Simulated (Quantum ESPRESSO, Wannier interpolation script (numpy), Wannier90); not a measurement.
# Berry curvature and Hall response of 1T CrSe2 monolayer, part 3 of 3

Wanted: a Wannier model of 1T CrSe2 monolayer with spin–orbit coupling, checked against the run, and its Hall response.

Quantum ESPRESSO and Wannier90; PBE, plane waves, spinors with spin–orbit coupling; Wannier interpolation.

So far. Step 3 (Relaxation): Over 9 geometries the lattice constant goes from 3.472 to 3.455 Å and the thickness between the outer atoms from 2.97 to 3.00 Å; the total force ends at 0.011 eV/Å. Step 4 (The state with spin–orbit coupling): The run ends ferromagnetic, in the typed pattern.

**10. Interpolation on dense meshes**

Level of this step: Wannier interpolation of PBE plane-wave DFT on spinors with spin-orbit coupling, PseudoDojo norm-conserving fully relativistic potentials; rigid bands, intrinsic parts; majority spin along the axis (Wannier interpolation script (numpy)).

Now the model is summed over the zone. Several meshes show the convergence; the finer ones use the symmetry of the state to skip equivalent points.

A script takes Wannier90's subspace and gauge as they are, with no iterations of its own, and reads the exact spin matrices. Pairs of states closer than 0.02 eV are damped in the spin and orbital sums (the key broadening serves the optics alone). Meshes are rounded to multiples of the Wannier mesh, and the results are averaged over the point group, which imposes its zeros and equalities. The cell holds 16.0 Å along the normal, vacuum included. Logs give S/cm of that cell; tables and results give the sheet's conductance, and components with a current or field along the normal have no meaning. The axis is that of the majority spin, which the programs print as a positive magnetization.

Input file berry.in:

```
seed = w
model = wannier90
reduce_mesh = true
fermi_energy = 0.34463
temperature = 100
threads = 4
electrons = 18
moments = -0.000 0.000 2.478  0.000 -0.000 -0.160  0.000 -0.000 -0.160
meshes = 55 55 1  115 115 1  175 175 1
outer_window = -13.71 21.46
frozen_window = -13.71 3.34
broadening = 0.2
plane = -0.5 -0.5 -0.0  1 0 0  0 1 0
plane_points = 61
node_window = 0.2
node_mesh = 14
```

Started as:

```sh
$ python berry.py berry.in
```

Output:

```text
Wannier interpolation of Berry-phase quantities

 bands 94, functions 28, k-points 25 (5 5 1), neighbours 8
 states in the outer window: 81 to 92; frozen: 23 to 25
 subspace: Omega_I = 30.0098 A^2 [...]; least singular value of the projections 3.66e-01; [...]; share on the trial orbitals 0.9688
 total spread 35.3894 A^2
   n      centre (A)                     spread (A^2)
   1    0.0000    0.0000    7.9950     2.4200
   2    0.0000    0.0000    7.9950     2.5617
   3    0.0000    0.0000    7.9950     0.7447
   4    0.0000    0.0000    7.9950     1.0899
   5    0.0000    0.0000    7.9950     0.7795
   6    0.0000    0.0000    7.9950     0.9329
[...]
sums are averaged over 12 operations of the point group (6 with time reversal)
 Fermi level of the model for 18 electrons at 100 K: 0.3194 eV (-25 meV from the typed one)
 model ready after 1 s

 anomalous Hall conductivity at the Fermi level (S/cm)
   mesh            T = 0: yz          zx          xy    |  T: yz          zx          xy       seconds   points summed
   55   55    1          0.0         0.0       168.3  |         0.0         0.0       166.8       1.3      3025
  115  115    1          0.0         0.0       162.9  |         0.0         0.0       164.0       0.6      1400
  175  175    1          0.0         0.0       161.2  |         0.0         0.0       164.7       1.2      3000
 mesh 55 55 1: spin Hall z:xy x:yz y:zx      -4.1      -3.3      -4.8; orbital     127.4     -39.0     149.3; Nernst   0.000   0.000   0.225
 mesh 115 115 1: spin Hall z:xy x:yz y:zx      -6.1      -3.3      -4.9; orbital     124.5     -38.7     153.1; Nernst   0.000   0.000   0.234
 mesh 175 175 1: spin Hall z:xy x:yz y:zx      -6.2      -3.3      -4.9; orbital     124.7     -38.7     152.9; Nernst   0.000   0.000   0.230
 largest part removed by the averaging on the shifted mesh 55 55 1 (noise of model and mesh): ahc 0, shc 1, ohc 9

 at the Fermi level, T = 100 K: states below 18.000, density of states 2.599 /eV a cell
 anomalous Nernst conductivity yz zx xy (A/(m K)):     0.000     0.000     0.230
 plasma energies xx yy zz (eV):    1.890    1.890    0.000
 spin moment of the model (muB):    0.000    0.000    2.218
 orbital moment about the atoms (muB):   0.0000   0.0000  -0.0331
 spin Hall conductivity ((hbar/e) S/cm); rows current, columns field
   x        14.5        0.0        0.0
             0.0      -14.5       -3.3
             0.0        4.9        0.0
   y         0.0      -14.5        3.3
           -14.5        0.0        0.0
            -4.9        0.0        0.0
   z         0.0       -6.2        0.0
             6.2        0.0        0.0
             0.0        0.0        0.0
 orbital (atom-centred) Hall conductivity ((hbar/e) S/cm); rows current, columns field
   x       157.8        0.0        0.0
             0.0     -157.8      -38.7
             0.0     -152.9        0.0
   y         0.0     -157.8       38.7
          -157.8        0.0        0.0
           152.9        0.0        0.0
   z         0.0      124.7        0.0
          -124.7        0.0        0.0
             0.0        0.0        0.0
[...]
curvature map on 61 x 61 points: largest |Omega| x y z (A^2)        0.2        0.2       40.3

 touching points of neighbouring bands within 0.2 eV: 0 found (0 s; the search isn't exhaustive)
    k (fractional)              lower band  E-EF (eV)  Chern number

 done after 6 s
```

Run time: 6.7 s. Hardware: 4 threads of Arm Neoverse V1, shared host; peak memory 0.2 GiB.

Counting electrons on the dense mesh moves the Fermi energy by -25 meV from the typed one; the mesh and smearing of the self-consistent run and the miss of the model all enter. All sums of the script use the moved value.

The model follows the run's bands within 1.5 eV of the Fermi energy to 8.2 meV r.m.s. and 52 meV at worst, inside the 50 and 400 meV that were set as limits.

On the meshes from coarse to fine the Hall conductance at 100 K reads 0.688, 0.677 and 0.680 e²/h. The last step changes it by under 1 %, so at the Fermi energy the sum has settled for this model.

On the meshes from coarse to fine the spin Hall component z:xy at 100 K reads -0.017, -0.025 and -0.026 (hbar/e) e²/h. The value is small.

T = 100 K, mesh [175, 175, 1]. The anomalous Hall conductivity, xy by shift of the Fermi energy, zero at the neutral filling:

| shift of the Fermi energy (eV) | anomalous Hall conductivity, xy (e²/h) |
| --- | --- |
| -1.4 | 0.410 |
| -1.2 | 0.282 |
| -1.0 | -2.58 |
| -0.8 | -0.309 |
| -0.6 | 0.403 |
| -0.4 | 0.445 |
| -0.2 | 0.207 |
| 0.0 | 0.680 |
| 0.2 | 0.393 |
| 0.4 | 0.317 |
| 0.6 | -0.150 |
| 0.8 | -0.654 |
| 1.0 | -0.315 |
| 1.2 | -0.00500 |
| 1.4 | -0.00900 |

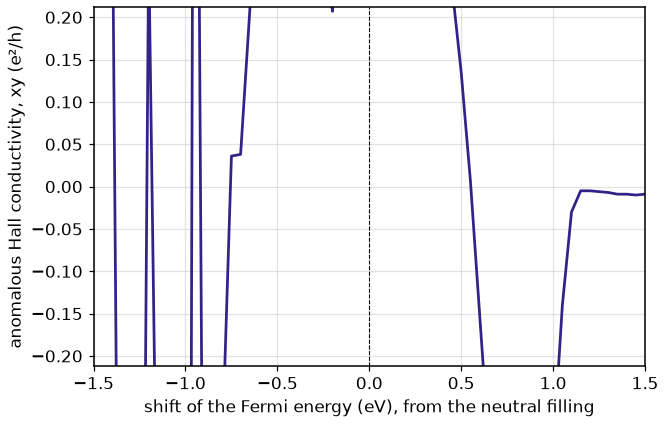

Anomalous Hall conductivity, xy, plotted against shift of the Fermi energy. Below 1 eV the curve runs off the scale.

T = 100 K, mesh [175, 175, 1]. The spin Hall conductivity, z:xy by shift of the Fermi energy, zero at the neutral filling:

| shift of the Fermi energy (eV) | spin Hall conductivity, z:xy ((hbar/e) e²/h) |
| --- | --- |
| -1.50 | -0.362 |
| -1.25 | -0.452 |
| -1.00 | -0.798 |
| -0.75 | 0.46 |
| -0.50 | 0.205 |
| -0.25 | 0.133 |
| 0.00 | -0.0260 |
| 0.25 | 0.184 |
| 0.50 | 0.262 |
| 0.75 | 0.295 |
| 1.00 | 0.161 |
| 1.25 | 0 |
| 1.50 | 0.001 |

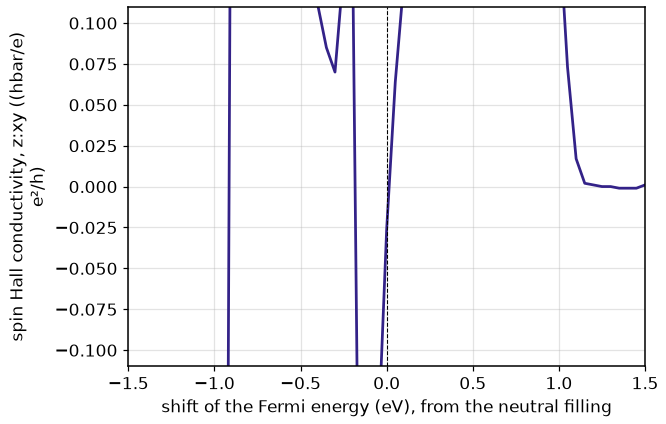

Spin Hall conductivity, z:xy, plotted against shift of the Fermi energy. Below 1 eV the curve runs off the scale.

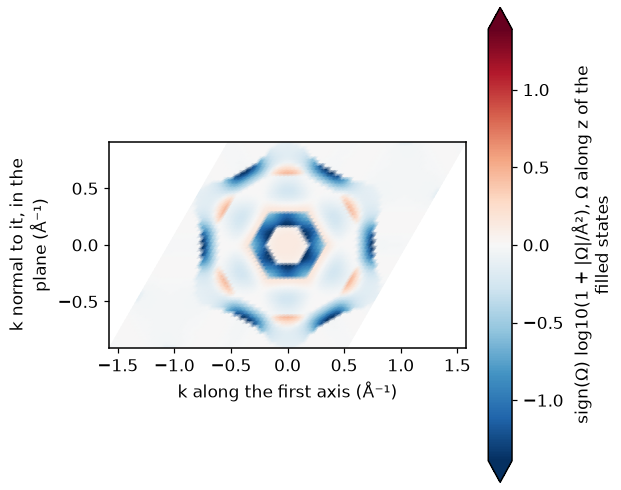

Sign(Ω) log10(1 + |Ω|/Å²), Ω along z of the filled states over k along [1.0, 0.0, 0.0] and k along [0.0, 1.0, 0.0].

**11. Size in conductance quanta**

The log gives 164.7 S/cm for a cell 15.99 Å high. A sheet's conductance is that value times the height: 164.7 S/cm × 15.99×10⁻⁸ cm = 2.634×10⁻⁵ S. One quantum is e²/h = 3.874×10⁻⁵ S, so the sheet carries 0.680 e²/h, whatever the vacuum.

**12. What came out**

| Item | Value |
| --- | --- |
| state | ferromagnetic |
| anomalous Hall conductivity at 100 K, σ_xy | 0.68 e²/h |
| anomalous Nernst conductivity at 100 K | 0.37 nA/K, in doubt |
| spin Hall conductivity z:xy (spin:current,field) at 100 K | -0.026 (hbar/e) e²/h |
| Wannier functions | 28, miss along the path 8.2 meV r.m.s. near the Fermi energy |

**Reading.** At 100 K the intrinsic Hall conductivity of the sheet is 0.68 e²/h. The spin Hall conductivity z:xy is -0.026 (hbar/e) e²/h. In doubt: the Nernst value (not checked against a second model). A shift of the Fermi energy by ±0.1 eV moves the largest component between 0.433 and 1.34 e²/h, so doping, disorder or another functional can change it much. The curvature on the map reaches about 40 Å². In the results only the spin Hall component with the spin along the moments is given; where spin–orbit splittings are small, it also hangs on the damping of close pairs (0.02 eV here). Only the intrinsic part is computed; wherever there are carriers, scattering adds side-jump and skew parts of either sign. The typed magnetic state was kept; it was not shown to be the lowest, and a real sample may order otherwise.

[Logs and program files are shortened in this print: banners, set-up blocks, solver, clock and traceback lines can be left out without a mark of their own.]

[Logs are printed without paths, hosts, clocks, repeated set-up lines and the standing remarks that a program may print on its own settings, such as how far it seeks lower states.]

[Hosts, paths, dates, database ids (printed as entryN), source tags and the programs' standing remarks are cut or masked in the printed files.]

[Where a cell is said to come from a database of computed structures, the database is the Materials Project.]

[Lattice constants of own cells that a recipe calls measured were typed without a cited source.]

[This study's Quantum ESPRESSO runs used version 7.5.]
